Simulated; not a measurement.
**The 1T-MgF2 monolayer between two gates**

How does the 1T-MgF2 monolayer take up charge from its gate?

Calculated with an electronic-structure code; plane-wave DFT, PBE-D3(BJ), built-in PAW.

### 1. Set-up

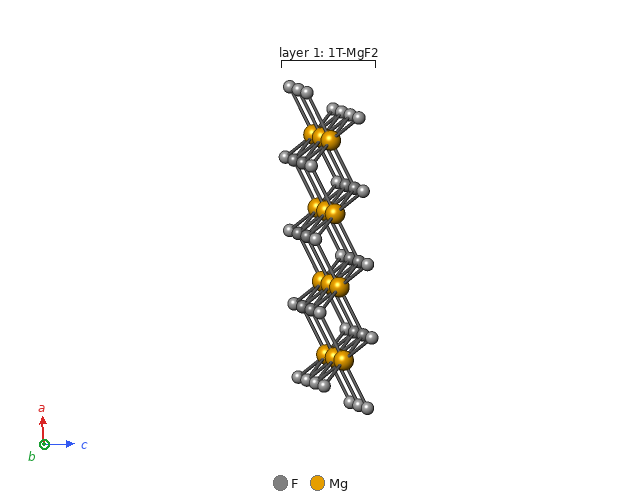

The cell as given, from the side, with the c axis across the page (fluorine grey, magnesium orange). 3×2×1 cells are drawn. Some periodic images of atoms are drawn too.

The cell holds 3 atoms: 2 F and 1 Mg. Its edges and angles: a = 3.100 Å, b = 3.100 Å, c = 34.589 Å, α = 90.0°, β = 90.0°, γ = 120.0°. Vacuum lies along c.

As a file:

```cif
data_structure
_symmetry_space_group_name_H-M 'P 1'
_symmetry_Int_Tables_number 1
_cell_length_a 3.1000
_cell_length_b 3.1000
_cell_length_c 34.5889
_cell_angle_alpha 90.000
_cell_angle_beta 90.000
_cell_angle_gamma 120.000
_cell_volume 287.87
loop_
_atom_site_label
_atom_site_type_symbol
_atom_site_fract_x
_atom_site_fract_y
_atom_site_fract_z
_atom_site_occupancy
F1 F 0.66667 0.33333 0.47414 1
Mg2 Mg 0.00000 0.00000 0.50000 1
F3 F 0.33333 0.66667 0.52586 1
```

### 2. Relaxation

The starting cell is a guess, so the in-plane lattice and the atoms are relaxed first, with the slab cut off from its images along the normal.

Input file input.yaml:

```yaml
crystal:
  lattice:
    - [3.1, 0.0, 0.0]
    - [-1.55, 2.6846787517, 0.0]
    - [0.0, 0.0, 34.5888543835]
  atoms:
    - { symbol: F, position: [0.6666666667, 0.3333333333, 0.4741411733] }
    - { symbol: Mg, position: [0.0, 0.0, 0.5] }
    - { symbol: F, position: [0.3333333333, 0.6666666667, 0.5258588267] }
  periodic: [true, true, false]
kpoints:
  mp_grid: { grid: [12, 12, 1] }
hamiltonian:
  xc: pbe
  dispersion: d3bj
scf:
  occupations: { method: fermi_dirac, width: 0.05 }
  convergence: { dr2_threshold: 1.0e-09 }
relax:
  f_tol: 0.004
  max_steps: 90
  cell: {}
output:
  write_potential: true
  write_density: true
  volumetric_format: npy
```

Command:

```
$ dft run input.yaml --threads 4 --pin off --max-ram 6144MiB --backend cpu --events-out ev --progress --plain --runs-dir out
```

Numbers of over 12 decimals in the logs are rounded to 6 here.

The program printed:

```text
Warning: relax.cell: scf.convergence.dr2_threshold = 1e-9 eV is looser than the 2.15862920333e-10 eV advised for a relaxation that steers and ends on the stress (1e-10 eV for each atom of the cell: 3, times the square of relax.cell.stress_2d_tol = 0.05 N/m over 11.8 Å (the atoms' height at the walk's start and 5 Å past either face), 4.241e-2 GPa, over a crystal's default 0.05). What an SCF threshold leaves in a stress goes as its square root, and in the free energy as the threshold itself, and one threshold admits the most on a small cell: [figures from the program's tests cut] Set scf.convergence.dr2_threshold to 2.15862920333e-10 eV or tighter. [rest of the remark cut]
Engine: dft, x86_64-unknown-linux-gnu
Pseudopotentials: kind: paw
Pseudopotential: F, paw, valence charge 7, recommended cutoff 420 eV (normal), F.paw
Pseudopotential: Mg, paw, valence charge 10, recommended cutoff 420 eV (normal), Mg.paw
Functional definition: PBE
  parameter kappa = 0.804
  parameter beta = 0.066725
  exchange = pbe_x(kappa = kappa, mu = beta*pi^2/3)
  correlation = pbe_c(beta = beta)
Crystal: 3 atoms, lattice volume = 287.866 Å³
Basis set: ecut = 420 eV, 5587 PW (Γ), exchange–correlation on 48×48×480 points (8 copies of the dense FFT grid, shifted against one another)
Bands: 16, of which v1, the nominal top of the filled ones, is band 12 counted from 1 (11 counted from 0)
Symmetry: 12 space group operations
Space group: P-3m1 (ITA 164), of the structure as read, at distance tolerance 6.6e-5 Å
k-points: 19 of 144
Non-local potential: F, projectors of the file, l = 0: 2, l = 1: 2, l = 2: 1
Non-local potential: Mg, projectors of the file, l = 0: 3, l = 1: 2, l = 2: 1
PAW form: soft (Blöchl's): semilocal exchange-correlation on the pseudo side does not see the compensation charge
PAW one-centre angular grid: F, 110 points (default); XC on 64 Gauss nodes
PAW one-centre angular grid: Mg, 110 points (default); XC on 64 Gauss nodes
Initial density: superposition of atomic densities (neutral atoms: chi_scale 0, normalization atom), corrected by the library's trained network
Initial wavefunctions: pseudopotential atomic-orbital guess
Functional: x = pbe(κ = 0.804, μ = 0.219515), c = pbe(β = 0.066725)
SCF iter   1: F=—  HF=-3545.455621 eV  |F-HF|=—  |Δ(HF+E_count)|=         —  Δρ=5.52e-4  dr2=1.62e-3  ethr=1.77e-3  ⟨swp⟩=8.4  Hψ=2025  notcnv=0
preconditioner: auto → Resta (q_TF=auto, 1.803 Å⁻¹)  ε∞=1.3  [insulator: Δε(μ)=7.483 eV  Ē_g=17.444 eV  σ=0.050 eV  W_gap=1.00  n_scr=18 (ndim 8)  ℏωp=8.8 eV  f_vac=0.861  D(μ)=0.00/eV (n_scr^D=0)  ε∞_Penn≈1.3  vacuum switching on, ρ_ref=2.2e-2 e/Å³]
SCF iter   2: F=—  HF=-3545.455666 eV  |F-HF|=—  |Δ(HF+E_count)|=   4.53e-5  Δρ=2.21e-4  dr2=2.48e-4  ethr=6.75e-6  ⟨swp⟩=4.2  Hψ=954  notcnv=0
SCF iter   3: F=—  HF=-3545.455617 eV  |F-HF|=—  |Δ(HF+E_count)|=   4.91e-5  Δρ=6.71e-5  dr2=1.26e-5  ethr=1.03e-6  ⟨swp⟩=2.2  Hψ=499  notcnv=0
SCF iter   4: F=—  HF=-3545.455626 eV  |F-HF|=—  |Δ(HF+E_count)|=   9.06e-6  Δρ=5.83e-5  dr2=5.22e-6  ethr=5.26e-8  ⟨swp⟩=3.0  Hψ=603  notcnv=0
SCF iter   5: F=—  HF=-3545.455626 eV  |F-HF|=—  |Δ(HF+E_count)|=   5.98e-8  Δρ=5.73e-6  dr2=4.13e-8  ethr=2.18e-8  ⟨swp⟩=2.3  Hψ=493  notcnv=0
SCF iter   6: F=—  HF=-3545.455656 eV  |F-HF|=—  |Δ(HF+E_count)|=   2.93e-5  Δρ=1.29e-6  dr2=1.90e-9  ethr=1.72e-10  ⟨swp⟩=3.2  Hψ=644  notcnv=0
SCF iter   7: F=-3545.455656 eV  HF=-3545.455656 eV  |F-HF|=3.31e-10  |Δ(HF+E_count)|=   1.69e-8  Δρ=5.32e-7  dr2=3.31e-10  ethr=4.17e-12  ⟨swp⟩=10.6  Hψ=2053  notcnv=0
SCF 1 converged in 7 iterations: F = -3545.455656 eV  dr2 = 3.31e-10
  greatest PAW one-centre occupation: 1.000 electrons in one spin orbital (limit 2), on the Mg atom at site 1 (counted from 0), in its partial waves of l = 0
relax step   1: F+E_penalty+E_count = -3545.45565566 eV  Δ(F+E_penalty+E_count) = +0.000e0 eV  max|allowed force component| = 5.291e-1 eV/Å  Δτ_max = 0.0000 Å  P = +1.092 N/m  Ω = 287.866 Å³  fix = [c, alpha, beta]  reactions: c +0.000 N/m  (7 SCF iters, accepted)
Crystal: 3 atoms, lattice volume = 285.503 Å³
Basis set: ecut = 420 eV, 5551 PW (Γ), exchange–correlation on 48×48×480 points (8 copies of the dense FFT grid, shifted against one another)
Initial density: handed on by an earlier stage of this run
Initial wavefunctions: those handed on with the density
iter 1 solved again at ethr=3.53e-5 eV; its pass at ethr=3.10e-3 eV (dr2=8.47e-3 eV) is discarded
SCF iter   1: F=—  HF=-3545.482679 eV  |F-HF|=—  |Δ(HF+E_count)|=         —  Δρ=1.50e-3  dr2=8.61e-3  ethr=3.53e-5  ⟨swp⟩=2.5  Hψ=2096  notcnv=0
preconditioner: auto → Resta (q_TF=auto, 1.806 Å⁻¹)  ε∞=1.3  [insulator: Δε(μ)=7.511 eV  Ē_g=17.563 eV  σ=0.050 eV  W_gap=1.00  n_scr=18 (ndim 8)  ℏωp=8.8 eV  f_vac=0.860  D(μ)=0.00/eV (n_scr^D=0)  ε∞_Penn≈1.3  vacuum switching on, ρ_ref=2.2e-2 e/Å³]
SCF iter   2: F=—  HF=-3545.479046 eV  |F-HF|=—  |Δ(HF+E_count)|=   3.63e-3  Δρ=4.81e-4  dr2=6.67e-4  ethr=3.53e-5  ⟨swp⟩=2.3  Hψ=481  notcnv=0
SCF iter   3: F=—  HF=-3545.478806 eV  |F-HF|=—  |Δ(HF+E_count)|=   2.40e-4  Δρ=1.65e-4  dr2=2.70e-5  ethr=2.78e-6  ⟨swp⟩=2.8  Hψ=496  notcnv=0
SCF iter   4: F=—  HF=-3545.478793 eV  |F-HF|=—  |Δ(HF+E_count)|=   1.29e-5  Δρ=6.03e-5  dr2=3.97e-6  ethr=1.13e-7  ⟨swp⟩=2.6  Hψ=521  notcnv=0
SCF iter   5: F=—  HF=-3545.478796 eV  |F-HF|=—  |Δ(HF+E_count)|=   2.10e-6  Δρ=1.94e-5  dr2=3.47e-7  ethr=1.65e-8  ⟨swp⟩=2.7  Hψ=528  notcnv=0
SCF iter   6: F=—  HF=-3545.478822 eV  |F-HF|=—  |Δ(HF+E_count)|=   2.68e-5  Δρ=3.45e-6  dr2=1.09e-8  ethr=1.45e-9  ⟨swp⟩=2.7  Hψ=549  notcnv=0
SCF iter   7: F=-3545.478822 eV  HF=-3545.478822 eV  |F-HF|=1.50e-10  |Δ(HF+E_count)|=   2.99e-8  Δρ=3.02e-7  dr2=1.51e-10  ethr=4.17e-12  ⟨swp⟩=10.5  Hψ=2114  notcnv=0
SCF 2 converged in 7 iterations: F = -3545.478822 eV  dr2 = 1.51e-10
relax step   2: F+E_penalty+E_count = -3545.47882235 eV  Δ(F+E_penalty+E_count) = -2.317e-2 eV  max|allowed force component| = 2.064e-1 eV/Å  Δτ_max = 0.0351 Å  P = +0.698 N/m  Ω = 285.503 Å³  energy of the carried Pulay correction = +1.181e-3 eV  fix = [c, alpha, beta]  reactions: c +0.000 N/m  (7 SCF iters, accepted)
Crystal: 3 atoms, lattice volume = 285.490 Å³
iter 1 solved again at ethr=1.11e-5 eV; its pass at ethr=3.10e-3 eV (dr2=2.67e-3 eV) is discarded
SCF iter   1: F=—  HF=-3545.484018 eV  |F-HF|=—  |Δ(HF+E_count)|=         —  Δρ=8.50e-4  dr2=2.63e-3  ethr=1.11e-5  ⟨swp⟩=2.7  Hψ=1837  notcnv=0
preconditioner: auto → Resta (q_TF=auto, 1.806 Å⁻¹)  ε∞=1.2  [insulator: Δε(μ)=7.511 eV  Ē_g=17.618 eV  σ=0.050 eV  W_gap=1.00  n_scr=18 (ndim 8)  ℏωp=8.8 eV  f_vac=0.860  D(μ)=0.00/eV (n_scr^D=0)  ε∞_Penn≈1.2  vacuum switching on, ρ_ref=2.3e-2 e/Å³]
SCF iter   2: F=—  HF=-3545.482890 eV  |F-HF|=—  |Δ(HF+E_count)|=   1.13e-3  Δρ=2.52e-4  dr2=1.89e-4  ethr=1.10e-5  ⟨swp⟩=2.2  Hψ=475  notcnv=0
SCF iter   3: F=—  HF=-3545.482819 eV  |F-HF|=—  |Δ(HF+E_count)|=   7.16e-5  Δρ=1.28e-4  dr2=2.10e-5  ethr=7.88e-7  ⟨swp⟩=2.9  Hψ=542  notcnv=0
SCF iter   4: F=—  HF=-3545.482811 eV  |F-HF|=—  |Δ(HF+E_count)|=   7.46e-6  Δρ=3.75e-5  dr2=8.28e-7  ethr=8.77e-8  ⟨swp⟩=2.3  Hψ=459  notcnv=0
SCF iter   5: F=—  HF=-3545.482837 eV  |F-HF|=—  |Δ(HF+E_count)|=   2.58e-5  Δρ=4.05e-6  dr2=2.33e-8  ethr=3.45e-9  ⟨swp⟩=2.8  Hψ=597  notcnv=0
SCF iter   6: F=-3545.482837 eV  HF=-3545.482837 eV  |F-HF|=5.62e-10  |Δ(HF+E_count)|=   2.89e-8  Δρ=4.45e-7  dr2=2.93e-10  ethr=4.17e-12  ⟨swp⟩=8.7  Hψ=2281  notcnv=0
SCF 3 converged in 6 iterations: F = -3545.482837 eV  dr2 = 2.93e-10
relax step   3: F+E_penalty+E_count = -3545.48283718 eV  Δ(F+E_penalty+E_count) = -4.015e-3 eV  max|allowed force component| = 1.939e-2 eV/Å  Δτ_max = 0.0179 Å  P = +0.277 N/m  Ω = 285.490 Å³  energy of the carried Pulay correction = +1.187e-3 eV  fix = [c, alpha, beta]  reactions: c +0.000 N/m  (6 SCF iters, accepted)
[...]
relax step   4: F+E_penalty+E_count = -3545.48260613 eV  Δ(F+E_penalty+E_count) = +2.310e-4 eV  max|allowed force component| = 1.527e-3 eV/Å  Δτ_max = 0.0002 Å  P = +0.052 N/m  Ω = 286.606 Å³  energy of the carried Pulay correction = +6.282e-4 eV  fix = [c, alpha, beta]  reactions: c +0.000 N/m  (6 SCF iters, accepted)
[...]
relax step   5: F+E_penalty+E_count = -3545.48246694 eV  Δ(F+E_penalty+E_count) = +1.392e-4 eV  max|allowed force component| = 7.685e-5 eV/Å  Δτ_max = 0.0008 Å  P = +0.006 N/m  Ω = 286.920 Å³  energy of the carried Pulay correction = +4.714e-4 eV  fix = [c, alpha, beta]  reactions: c +0.000 N/m  (5 SCF iters, accepted)
Initial wavefunctions: pseudopotential atomic-orbital guess (no wavefunctions were taken with the density)
iter 1 solved again at ethr=6.75e-8 eV; its pass at ethr=3.10e-3 eV (dr2=1.62e-5 eV) is discarded
SCF iter   1: F=—  HF=-3545.481982 eV  |F-HF|=—  |Δ(HF+E_count)|=         —  Δρ=1.33e-5  dr2=7.02e-8  ethr=6.75e-8  ⟨swp⟩=6.3  Hψ=3584  notcnv=0
preconditioner: auto → Resta (q_TF=auto, 1.804 Å⁻¹)  ε∞=1.2  [insulator: Δε(μ)=7.501 eV  Ē_g=17.662 eV  σ=0.050 eV  W_gap=1.00  n_scr=18 (ndim 8)  ℏωp=8.8 eV  f_vac=0.860  D(μ)=0.00/eV (n_scr^D=0)  ε∞_Penn≈1.2  vacuum switching on, ρ_ref=2.3e-2 e/Å³]
SCF iter   2: F=—  HF=-3545.482004 eV  |F-HF|=—  |Δ(HF+E_count)|=   2.19e-5  Δρ=5.78e-6  dr2=1.71e-8  ethr=2.93e-10  ⟨swp⟩=3.3  Hψ=675  notcnv=0
SCF iter   3: F=—  HF=-3545.482004 eV  |F-HF|=—  |Δ(HF+E_count)|=   1.74e-8  Δρ=2.30e-6  dr2=3.33e-9  ethr=7.11e-11  ⟨swp⟩=2.3  Hψ=454  notcnv=0
SCF iter   4: F=-3545.482004 eV  HF=-3545.482004 eV  |F-HF|=1.00e-11  |Δ(HF+E_count)|=   1.17e-9  Δρ=2.89e-7  dr2=8.53e-11  ethr=4.17e-12  ⟨swp⟩=15.9  Hψ=2504  notcnv=0
SCF 6 converged in 4 iterations: F = -3545.482004 eV  dr2 = 8.53e-11
relax step   6: F+E_penalty+E_count = -3545.48200383 eV  Δ(F+E_penalty+E_count) = +4.631e-4 eV  max|allowed force component| = 1.130e-4 eV/Å  Δτ_max = 0.0000 Å  P = -0.008 N/m  Ω = 286.920 Å³  fix = [c, alpha, beta]  reactions: c -0.000 N/m  stress off target by 8.05e-3 N/m on what of the cell is left free  SCF on the basis re-selected at this cell (its energy is not comparable with the rows above)  (4 SCF iters)
basis re-selected at this cell: Δ(F+E_penalty+E_count) = +4.631e-4 eV, ΔP = -0.014 N/m vs the last step (what re-selecting the basis moved, of the pressure what is left beyond the Pulay correction that the steps carried, after the strain that the cell walked since its last selection, with what the two solves' SCF thresholds leave and, on support functions, any second-order correction that the steps lacked; it is no m [...]
WARN: The input density's exchange-correlation potential varies sharply where the density is thin. Do not read a vacuum level from v_tot or v_xc, or from such a field of the output density. On a cell that repeats whose density bears no net charge and no dipole along the vacuum's axis use v_es (v_loc + v_h of the components); under efield.dipole_correction with no amplitude use v_es + v_field, which holds any external [...]
SCF converged after 4 iterations
Free energy (F): -3545.482004 eV
Harris-Foulkes:  -3545.482004 eV  (|F-HF|=1.00e-11)
Internal energy: -3545.482004 eV  (E = F + TS)
E sigma→0 (E₀):  -3545.482004 eV
Fermi energy:    -5.936145 eV
--- Per-component energies (eV) ---
  E_band       = -694.263314
  E_kinetic    = 492.617383
  E_local      = -50925.750972  (includes V_loc(G=0)·N_el)
  E_nonlocal   = 241.653492
  E_hartree    = 24950.717252
  E_xc         = -190.161413
  E_vxc        = -243.976301  (∫ρ·V_xc dr)
  E_paw        = -693.711151  (= ΣΔE_a)
  E_vpaw       = -160.245574  (= ΣTr[D̂ρ^β])
  E_aug_tail   = 0.004182  (compensation charges beyond the density's cutoff)
  E_ewald      = 22579.389981
  E_disp       = -0.240757  (pairwise vdW)
  E_smearing   = -0.000000  (= −TS)
  E_closure    = 0.000000  (closes the sum)
  Σ components = -3545.482004   (vs F -3545.482004, Δ=0.00e0)
--- Forces (eV/Å), atoms counted from 1 ---
  atom   1  F      0.00000000    -0.00000000     0.00011303
  atom   2  Mg    -0.00000000     0.00000000     0.00000000
  atom   3  F      0.00000000     0.00000000    -0.00011303
  max |Σ_I F_I| component: 4.07e-20 eV/Å
--- 2D stress c σ (N/m, compression-positive) ---
       -0.008054      -0.000000       0.000000
        0.000000      -0.008054       0.000000
        0.000000       0.000000      -0.000000
  P = ½ c Tr σ = -0.0081 N/m
--- Band table (eV; the first three rows and the last of 19) ---
  k-point 0: bands = [... 8 lower, -10.7978, -10.1610, -10.1610, -10.0184, -2.2794, -0.7562 (-0.7562°), 0.0514, 0.1735]
  k-point 1: bands = [... 8 lower, -10.8226, -10.2663, -10.1740, -9.9376, -2.0455, -0.6152 (-0.6152°), 0.1991, 0.3194]
  k-point 2: bands = [... 8 lower, -10.8888, -10.4849, -10.2102, -9.8257, -1.4073 (-1.4073°), -0.1977 (-0.1977°), 0.6406, 0.7559]
  k-point 18: bands = [... 8 lower, -11.9348, -10.8288, -10.0454, -10.0454, 3.8588, 4.3835, 4.3835, 4.6918]
  ° read free of the cell's end (the report's vacuum.weakly_bound_levels)
--- Relaxed structure (5 steps of the walk, 5 accepted, 1 SCFs on fresh bases) ---
  F+E_penalty+E_count = -3545.48200383 eV   max|allowed force component| = 1.130e-4 eV/Å   (the final SCF, on the basis selected at the relaxed cell)
  cell:  # Å, volume = 286.9201 Å³
    - [3.094903, 0, 0]
    - [-1.547452, 2.680265, 0]
    - [0, 0, 34.5888543835]
  atoms:
    - { symbol: F, position: [0.666667, 0.333333, 0.472638] }
    - { symbol: Mg, position: [0, 0, 0.500000] }
    - { symbol: F, position: [0.333333, 0.666667, 0.527362] }
```

The job ended after 5.7 s (4 threads of AMD EPYC 9R14 (Zen 4), shared host; peak memory 0.63 GiB; 17 s of CPU time).

Step by step:

| step | energy less that of the first step (eV) | largest force component (eV/Å) | volume (Å³) |
| --- | --- | --- | --- |
| 1 | 0.0000 | 0.5291 | 287.87 |
| 2 | -0.0232 | 0.2064 | 285.50 |
| 3 | -0.0272 | 0.0194 | 285.49 |
| 4 | -0.0269 | 0.0015 | 286.61 |
| 5 | -0.0268 | 0.0001 | 286.92 |
| 6* | -0.0263 | 0.0001 | 286.92 |

Relaxation steps marked * repeat the geometry before them on a plane-wave basis chosen anew for their cell, so energy and pressure can jump there.

The run keeps the 12 symmetry operations that it works with, so distortions that break them were not tested.

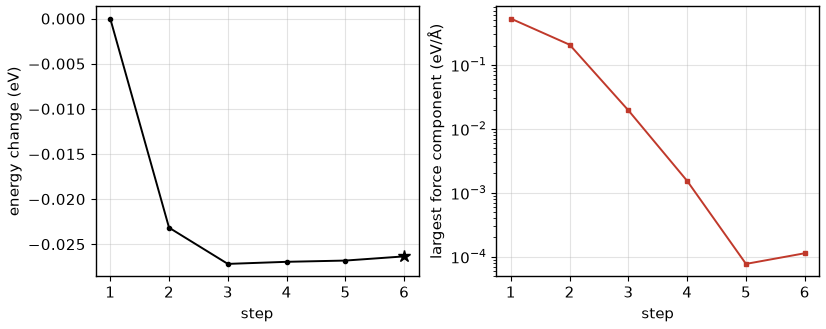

Energy and largest force along the relaxation. Stars mark steps on a basis chosen anew.

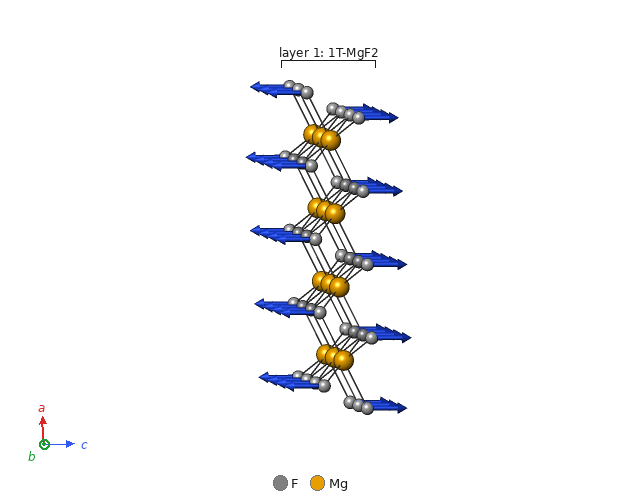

Displacements in the relaxation, exaggerated, measured against the changing cell; the longest in the cell stands for 0.05 Å. 3×2×1 cells are drawn. Some periodic images of atoms are drawn too.

| cell as run | before | after | change |
| --- | --- | --- | --- |
| a (Å) | 3.100 | 3.095 | -0.2 % |
| b (Å) | 3.100 | 3.095 | -0.2 % |

The atoms that moved most (Å, along periodic axes as changes of fractional coordinates times the final cell, across vacuum about the mean position):

| atom | dx | dy | dz | length |
| --- | --- | --- | --- | --- |
| F3 | 0.000 | 0.000 | 0.052 | 0.052 |
| F1 | 0.000 | 0.000 | -0.052 | 0.052 |

The relaxed structure:

```cif
data_structure
_symmetry_space_group_name_H-M 'P 1'
_symmetry_Int_Tables_number 1
_cell_length_a 3.0949
_cell_length_b 3.0949
_cell_length_c 34.5889
_cell_angle_alpha 90.000
_cell_angle_beta 90.000
_cell_angle_gamma 120.000
_cell_volume 286.92
loop_
_atom_site_label
_atom_site_type_symbol
_atom_site_fract_x
_atom_site_fract_y
_atom_site_fract_z
_atom_site_occupancy
F1 F 0.66667 0.33333 0.47264 1
Mg2 Mg 0.00000 0.00000 0.50000 1
F3 F 0.33333 0.66667 0.52736 1
```

This step gave:

```yaml
gap_on_the_k_mesh: 7.501 eV
```

The lattice constant a goes from 3.100 to 3.095 Å.

(Continued in part 2 of 3.)

[Logs are printed without paths, hosts, clocks, repeated set-up lines and the standing remarks that a program may print on its own settings, such as how far it seeks lower states.]

[Hosts, paths, dates, database ids (printed as entryN), source tags and the programs' standing remarks are cut or masked in the printed files.]

[Maps of the electrostatic potential energy from the program leave out the sawtooth potential of an applied field or a dipole correction, so their vacuum need not be flat; planar profiles and work functions include it.]
